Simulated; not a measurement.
# GeSi: geometry relaxation (part 1 of 2)

- system: GeSi (slab, 4 atoms in the cell)
- method: DFT PBE+D3(BJ), scalar-relativistic, plane waves, PAW, no spin polarisation

The input holds or restrains some coordinates.

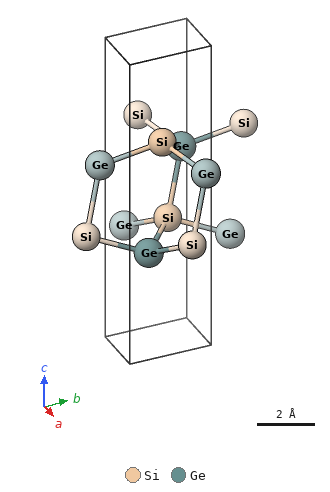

The input geometry (ball-and-stick view of the cell of the calculation, with the vacuum cut short, seen slightly off an axis; neighbours outside the cell are drawn fainter). Near neighbours in the crystal (not all of them lie inside the picture): Si has 4 Ge at 2.38 to 2.57 Å; Ge has 3 Si at 2.38 Å; Si has 3 Ge at 2.37 Å; Ge has 4 Si at 2.37 to 2.57 Å.

**Input file**
```yaml
crystal:
  lattice:
    - [3.9205607086, 0.0, 0.0]
    - [-1.9602803543, 3.3953051707, 0.0]
    - [0.0, 0.0, 18.6764400429]
  atoms:
    - { symbol: Si, position: [0.3333333333, 0.6666666667, 0.2794822109] }
    - { symbol: Ge, position: [0.6666666667, 0.3333333333, 0.240945276] }
    - { symbol: Si, position: [0.6666666667, 0.5, 0.4508184955] }
    - { symbol: Ge, position: [0.3333333333, 0.8333333333, 0.4127851181] }
basis:
  ecutwfc: 420
kpoints:
  mp_grid: { grid: [9, 9, 1] }
hamiltonian:
  xc: pbe
  dispersion: d3bj
scf:
  occupations: { method: gaussian, width: 0.1 }
output:
  forces: true
  eigenvalues: true
relax:
  adjacent_minimum: "off"
  f_tol: 0.003
  max_steps: 20
  constraints: [{ site: 1 }, { sites: [0, 2, 3], fix: xy }]
efield:
  axis: 3
  dipole_correction: true
  ramp_width: 0.04
```

Hardware: 1 thread of AMD EPYC (Zen 5), 32 GiB of memory available, shared host.

Command:
```bash
dft run input.yaml --threads 1 --pin off --max-ram 3072MiB --backend cpu --events-out ev --progress --plain --runs-dir out
```

**Log**
```
Engine: dft, x86_64-unknown-linux-gnu
Pseudopotentials: kind: paw
Pseudopotential: Si, paw, valence charge 4, recommended cutoff 420 eV (normal), Si.paw
Pseudopotential: Ge, paw, valence charge 14, recommended cutoff 420 eV (normal), Ge.paw
Functional definition: PBE
  parameter kappa = 0.804
  parameter beta = 0.06672455060314922
  exchange = pbe_x(kappa = kappa, mu = beta*pi^2/3)
  correlation = pbe_c(beta = beta)
Crystal: 4 atoms, lattice volume = 248.611 Å³
Basis set: ecut = 420 eV, 4935 PW (Γ), exchange–correlation on 54×54×250 points (8 copies of the dense FFT grid, shifted against one another)
Bands: 22, of which v1, the nominal top of the filled ones, is band 18 counted from 1 (17 counted from 0)
Symmetry: 1 space group operations
Space group: P1 (ITA 1), of the structure as read, at distance tolerance 6.3e-5 Å
k-points: 41 of 81 (time reversal used)
Non-local potential: Si, projectors of the file, l = 0: 2, l = 1: 2, l = 2: 2
Non-local potential: Ge, projectors of the file, l = 0: 2, l = 1: 2, l = 2: 3, l = 3: 1
PAW form: soft (Blöchl's): semilocal exchange-correlation on the pseudo side does not see the compensation charge
PAW one-centre angular grid: Si, 110 points (default); XC on 64 Gauss nodes
PAW one-centre angular grid: Ge, 590 points (default); XC on 64 Gauss nodes
Initial density: superposition of atomic densities (neutral atoms: chi_scale 0, normalization atom), corrected by the library's trained network
Initial wavefunctions: pseudopotential atomic-orbital guess
Functional: x = pbe(κ = 0.804, μ = 0.2195149727645171), c = pbe(β = 0.06672455060314922)
SCF iter   1: F=—  HF=-9860.508565 eV  |F-HF|=—  |Δ(HF+E_count)|=         —  Δρ=2.46e-3  dr2=6.95e-2  ethr=1.77e-3  p=-0.017 e·Å  D=-1.20e-2 V/Å  ΔV_dip=0.22 eV  dr2_dipole=2.35e-2  V_vac-E_F(+/−)=4.78/4.55 eV  ⟨swp⟩=6.8  Hψ=4674  notcnv=0
efield: sawtooth ramp at fractional position 0.8259 (placed from the atoms, in the widest stretch of the axis that holds none; the zero of the levels goes with the place), width 0.0400; the density the first Hamiltonian is built on has a dipole p = -0.017 e·Å; the dipole correction subtracts the counter field D = -1.20e-2 V/Å, which shifts the + side's vacuum level by +0.22 eV against the − side's; the planar-averaged density in the ramp window peaks in size at 3.5e-5 e/Å³
preconditioner: auto → LDOS  [insulator: Δε(μ)=0.149 eV  Ē_g=7.331 eV  σ=0.100 eV  W_gap=0.71  n_scr=40 (ndim 8)  ℏωp=9.4 eV  f_vac=0.586  D(μ)=0.73/eV (n_scr^D=4)  ε∞_Penn≈2.7  β→1.0]
SCF iter   2: F=—  HF=-9860.507149 eV  |F-HF|=—  |Δ(HF+E_count)|=   1.42e-3  Δρ=1.76e-3  dr2=8.39e-2  ethr=1.93e-4  p=0.007 e·Å  D=5.26e-3 V/Å  ΔV_dip=-0.10 eV  dr2_dipole=3.70e-2  V_vac-E_F(+/−)=4.60/4.70 eV  ⟨swp⟩=2.7  Hψ=1558  notcnv=0
SCF iter   3: F=—  HF=-9860.501603 eV  |F-HF|=—  |Δ(HF+E_count)|=   5.55e-3  Δρ=3.70e-4  dr2=3.21e-3  ethr=1.93e-4  p=-0.008 e·Å  D=-6.15e-3 V/Å  ΔV_dip=0.11 eV  dr2_dipole=1.45e-3  V_vac-E_F(+/−)=4.71/4.60 eV  ⟨swp⟩=1.4  Hψ=919  notcnv=0
SCF iter   4: F=—  HF=-9860.501523 eV  |F-HF|=—  |Δ(HF+E_count)|=   7.98e-5  Δρ=7.92e-5  dr2=3.38e-5  ethr=8.92e-6  p=-0.006 e·Å  D=-4.22e-3 V/Å  ΔV_dip=0.08 eV  dr2_dipole=5.29e-6  V_vac-E_F(+/−)=4.70/4.62 eV  ⟨swp⟩=1.1  Hψ=906  notcnv=0
SCF iter   5: F=—  HF=-9860.501501 eV  |F-HF|=—  |Δ(HF+E_count)|=   2.21e-5  Δρ=2.63e-5  dr2=1.59e-6  ethr=9.40e-8  p=-0.006 e·Å  D=-4.03e-3 V/Å  ΔV_dip=0.08 eV  dr2_dipole=1.00e-11  V_vac-E_F(+/−)=4.69/4.62 eV  ⟨swp⟩=2.0  Hψ=1649  notcnv=0
SCF iter   6: F=—  HF=-9860.501502 eV  |F-HF|=—  |Δ(HF+E_count)|=   1.32e-6  Δρ=1.15e-5  dr2=3.81e-7  ethr=6.25e-10  p=-0.005 e·Å  D=-4.00e-3 V/Å  ΔV_dip=0.07 eV  dr2_dipole=3.28e-8  V_vac-E_F(+/−)=4.69/4.62 eV  ⟨swp⟩=8.6  Hψ=4567  notcnv=0
SCF iter   7: F=-9860.501502 eV  HF=-9860.501502 eV  |F-HF|=5.73e-8  |Δ(HF+E_count)|=   1.33e-7  Δρ=2.55e-6  dr2=1.54e-8  ethr=6.25e-10  p=-0.005 e·Å  D=-4.00e-3 V/Å  ΔV_dip=0.07 eV  dr2_dipole=6.31e-14  V_vac-E_F(+/−)=4.69/4.62 eV  ⟨swp⟩=6.1  Hψ=4083  notcnv=0
SCF 1 converged in 7 iterations: F = -9860.501502 eV  dr2 = 1.54e-8
  greatest PAW one-centre occupation: 0.998 electrons in one spin orbital (limit 2), on the Ge atom at site 1 (counted from 0), in its partial waves of l = 2
relax step   1: F+E_penalty+E_count = -9860.50150247 eV  Δ(F+E_penalty+E_count) = +0.000e0 eV  max|allowed force component| = 2.460e-1 eV/Å  Δτ_max = 0.0000 Å  (7 SCF iters, dr2 threshold 2.25e-7 eV, accepted)
Initial density: handed on by an earlier stage of this run
Initial wavefunctions: those handed on with the density
iter 1 solved again at ethr=2.43e-5 eV; its pass at ethr=3.10e-3 eV (dr2=8.74e-3 eV) is discarded
SCF iter   1: F=—  HF=-9860.510801 eV  |F-HF|=—  |Δ(HF+E_count)|=         —  Δρ=1.37e-3  dr2=9.18e-3  ethr=2.43e-5  p=-0.005 e·Å  D=-4.00e-3 V/Å  ΔV_dip=0.07 eV  dr2_dipole=1.17e-3  V_vac-E_F(+/−)=4.68/4.60 eV  ⟨swp⟩=2.0  Hψ=3168  notcnv=0
efield: sawtooth ramp at fractional position 0.8259 (handed on by an earlier solve), width 0.0400; the density the first Hamiltonian is built on has a dipole p = -0.005 e·Å; the dipole correction subtracts the counter field D = -4.00e-3 V/Å, which shifts the + side's vacuum level by +0.07 eV against the − side's; the planar-averaged density in the ramp window peaks in size at 5.1e-6 e/Å³
preconditioner: auto → LDOS  [insulator: Δε(μ)=0.216 eV  Ē_g=7.346 eV  σ=0.100 eV  W_gap=0.87  n_scr=40 (ndim 8)  ℏωp=9.4 eV  f_vac=0.589  D(μ)=0.44/eV (n_scr^D=2)  ε∞_Penn≈2.6  β→1.0]
SCF iter   2: F=—  HF=-9860.511632 eV  |F-HF|=—  |Δ(HF+E_count)|=   8.31e-4  Δρ=8.77e-4  dr2=1.51e-2  ethr=2.43e-5  p=-0.001 e·Å  D=-5.81e-4 V/Å  ΔV_dip=0.01 eV  dr2_dipole=3.77e-3  V_vac-E_F(+/−)=4.62/4.61 eV  ⟨swp⟩=2.0  Hψ=1653  notcnv=0
SCF iter   3: F=—  HF=-9860.509699 eV  |F-HF|=—  |Δ(HF+E_count)|=   1.93e-3  Δρ=1.65e-4  dr2=2.92e-4  ethr=2.43e-5  p=-0.006 e·Å  D=-4.10e-3 V/Å  ΔV_dip=0.08 eV  dr2_dipole=1.12e-4  V_vac-E_F(+/−)=4.67/4.60 eV  ⟨swp⟩=2.0  Hψ=1074  notcnv=0
SCF iter   4: F=—  HF=-9860.509691 eV  |F-HF|=—  |Δ(HF+E_count)|=   7.87e-6  Δρ=5.78e-5  dr2=5.12e-5  ethr=8.12e-7  p=-0.005 e·Å  D=-3.53e-3 V/Å  ΔV_dip=0.07 eV  dr2_dipole=1.28e-5  V_vac-E_F(+/−)=4.67/4.60 eV  ⟨swp⟩=1.9  Hψ=1011  notcnv=0
iter 5 did not close the SCF: its close was put off until two iterations running show no level that it waits for move by more than its bar (scf_convergence_deferred on its scf_iter line)
SCF iter   5: F=-9860.509685 eV  HF=-9860.509685 eV  |F-HF|=1.19e-7  |Δ(HF+E_count)|=   6.35e-6  Δρ=1.23e-5  dr2=5.35e-7  ethr=1.05e-8  p=-0.005 e·Å  D=-3.75e-3 V/Å  ΔV_dip=0.07 eV  dr2_dipole=1.19e-8  V_vac-E_F(+/−)=4.67/4.60 eV  ⟨swp⟩=5.9  Hψ=4585  notcnv=0
SCF iter   6: F=-9860.509685 eV  HF=-9860.509685 eV  |F-HF|=2.86e-8  |Δ(HF+E_count)|=   6.36e-8  Δρ=3.23e-6  dr2=2.67e-8  ethr=1.49e-9  p=-0.005 e·Å  D=-3.76e-3 V/Å  ΔV_dip=0.07 eV  dr2_dipole=3.76e-10  V_vac-E_F(+/−)=4.67/4.60 eV  ⟨swp⟩=2.7  Hψ=3065  notcnv=0
SCF 2 converged in 6 iterations: F = -9860.509685 eV  dr2 = 2.67e-8
relax step   2: F+E_penalty+E_count = -9860.50968489 eV  Δ(F+E_penalty+E_count) = -8.182e-3 eV  max|allowed force component| = 1.299e-1 eV/Å  Δτ_max = 0.0416 Å  (6 SCF iters, dr2 threshold 3.78e-6 eV, accepted)
SCF iter   1: F=—  HF=-9860.511913 eV  |F-HF|=—  |Δ(HF+E_count)|=         —  Δρ=7.48e-4  dr2=2.69e-3  ethr=6.70e-5  p=-0.005 e·Å  D=-3.76e-3 V/Å  ΔV_dip=0.07 eV  dr2_dipole=4.23e-5  V_vac-E_F(+/−)=4.68/4.61 eV  ⟨swp⟩=2.7  Hψ=2093  notcnv=0
efield: sawtooth ramp at fractional position 0.8259 (handed on by an earlier solve), width 0.0400; the density the first Hamiltonian is built on has a dipole p = -0.005 e·Å; the dipole correction subtracts the counter field D = -3.76e-3 V/Å, which shifts the + side's vacuum level by +0.07 eV against the − side's; the planar-averaged density in the ramp window peaks in size at 2.5e-6 e/Å³
preconditioner: auto → LDOS  [insulator: Δε(μ)=0.250 eV  Ē_g=7.344 eV  σ=0.100 eV  W_gap=0.92  n_scr=40 (ndim 8)  ℏωp=9.4 eV  f_vac=0.589  D(μ)=0.29/eV (n_scr^D=2)  ε∞_Penn≈2.6  β→1.0]
SCF iter   2: F=—  HF=-9860.511812 eV  |F-HF|=—  |Δ(HF+E_count)|=   1.00e-4  Δρ=3.55e-4  dr2=1.59e-3  ethr=7.46e-6  p=-0.005 e·Å  D=-3.46e-3 V/Å  ΔV_dip=0.06 eV  dr2_dipole=6.36e-5  V_vac-E_F(+/−)=4.66/4.59 eV  ⟨swp⟩=2.8  Hψ=1924  notcnv=0
SCF iter   3: F=—  HF=-9860.511516 eV  |F-HF|=—  |Δ(HF+E_count)|=   2.96e-4  Δρ=6.56e-5  dr2=2.88e-5  ethr=4.42e-6  p=-0.005 e·Å  D=-3.82e-3 V/Å  ΔV_dip=0.07 eV  dr2_dipole=1.77e-6  V_vac-E_F(+/−)=4.67/4.60 eV  ⟨swp⟩=2.0  Hψ=1086  notcnv=0
SCF iter   4: F=—  HF=-9860.511495 eV  |F-HF|=—  |Δ(HF+E_count)|=   2.11e-5  Δρ=1.32e-5  dr2=6.37e-7  ethr=2.93e-9  p=-0.005 e·Å  D=-3.75e-3 V/Å  ΔV_dip=0.07 eV  dr2_dipole=7.57e-8  V_vac-E_F(+/−)=4.67/4.60 eV  ⟨swp⟩=6.3  Hψ=4996  notcnv=0
SCF iter   5: F=-9860.511496 eV  HF=-9860.511496 eV  |F-HF|=1.21e-8  |Δ(HF+E_count)|=   2.18e-7  Δρ=2.93e-6  dr2=3.11e-8  ethr=1.77e-9  p=-0.005 e·Å  D=-3.77e-3 V/Å  ΔV_dip=0.07 eV  dr2_dipole=5.48e-9  V_vac-E_F(+/−)=4.67/4.60 eV  ⟨swp⟩=2.5  Hψ=3347  notcnv=0
SCF 3 converged in 5 iterations: F = -9860.511496 eV  dr2 = 3.11e-8
relax step   3: F+E_penalty+E_count = -9860.51149556 eV  Δ(F+E_penalty+E_count) = -1.811e-3 eV  max|allowed force component| = 4.441e-2 eV/Å  Δτ_max = 0.0209 Å  (5 SCF iters, dr2 threshold 1.05e-6 eV, accepted)
SCF iter   1: F=—  HF=-9860.511730 eV  |F-HF|=—  |Δ(HF+E_count)|=         —  Δρ=1.60e-4  dr2=1.27e-4  ethr=4.04e-6  p=-0.005 e·Å  D=-3.77e-3 V/Å  ΔV_dip=0.07 eV  dr2_dipole=1.46e-7  V_vac-E_F(+/−)=4.67/4.59 eV  ⟨swp⟩=2.0  Hψ=2004  notcnv=0
efield: sawtooth ramp at fractional position 0.8259 (handed on by an earlier solve), width 0.0400; the density the first Hamiltonian is built on has a dipole p = -0.005 e·Å; the dipole correction subtracts the counter field D = -3.77e-3 V/Å, which shifts the + side's vacuum level by +0.07 eV against the − side's; the planar-averaged density in the ramp window peaks in size at 3.0e-6 e/Å³
preconditioner: auto → LDOS  [insulator: Δε(μ)=0.241 eV  Ē_g=7.343 eV  σ=0.100 eV  W_gap=0.91  n_scr=40 (ndim 8)  ℏωp=9.4 eV  f_vac=0.589  D(μ)=0.33/eV (n_scr^D=2)  ε∞_Penn≈2.6  β→1.0]
SCF iter   2: F=—  HF=-9860.511714 eV  |F-HF|=—  |Δ(HF+E_count)|=   1.67e-5  Δρ=7.99e-5  dr2=8.23e-5  ethr=3.52e-7  p=-0.005 e·Å  D=-3.75e-3 V/Å  ΔV_dip=0.07 eV  dr2_dipole=2.17e-7  V_vac-E_F(+/−)=4.67/4.60 eV  ⟨swp⟩=2.6  Hψ=1834  notcnv=0
SCF iter   3: F=—  HF=-9860.511698 eV  |F-HF|=—  |Δ(HF+E_count)|=   1.57e-5  Δρ=1.47e-5  dr2=1.39e-6  ethr=2.28e-7  p=-0.005 e·Å  D=-3.77e-3 V/Å  ΔV_dip=0.07 eV  dr2_dipole=1.80e-9  V_vac-E_F(+/−)=4.67/4.60 eV  ⟨swp⟩=2.0  Hψ=1087  notcnv=0
SCF iter   4: F=-9860.511698 eV  HF=-9860.511698 eV  |F-HF|=1.77e-8  |Δ(HF+E_count)|=   1.81e-7  Δρ=2.88e-6  dr2=2.19e-8  ethr=6.40e-10  p=-0.005 e·Å  D=-3.77e-3 V/Å  ΔV_dip=0.07 eV  dr2_dipole=4.06e-10  V_vac-E_F(+/−)=4.67/4.60 eV  ⟨swp⟩=7.4  Hψ=4421  notcnv=0
SCF 4 converged in 4 iterations: F = -9860.511698 eV  dr2 = 2.19e-8
```
